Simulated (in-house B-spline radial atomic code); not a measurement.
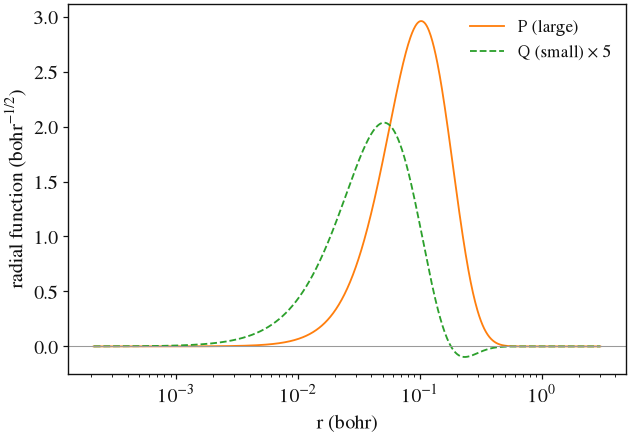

The Am⁷²⁺ ion; electrons: [Ar] 3d4 7g1 (open shells shared over both j by 2j + 1). Level of theory: Dirac-Hartree-Fock, average of configuration, Fermi nucleus, basis-set limit. Computed with an in-house B-spline radial code.

```
Z = 95
electrons = 23.0
configuration = [Ar] 3d4 7g1
hamiltonian = dirac
method = hf
spin_polarised = False
nucleus = fermi
rms_radius = 5.9048
mass_number = 243
atomic_mass = 243.061379889
speed_of_light = 137.035999084
```

The plot shows the large and small radial components of one occupied spinor.

> Which spinor (n, l, j) is it?

It is 3d3/2. The spinor has κ = 2: the large component has l = 2 and 0 radial nodes, the small one has l = 1. The small component carries 1.1 % of the norm; ⟨r⟩ = 0.121 bohr and the eigenvalue is −9353 eV. The nodes of P give n − l − 1 and its extent picks the shell; Q has as many nodes as P for κ < 0 and one more for κ > 0.

Timing: the calculation behind this took 0.44 s (wall time) on one thread (processor not recorded).
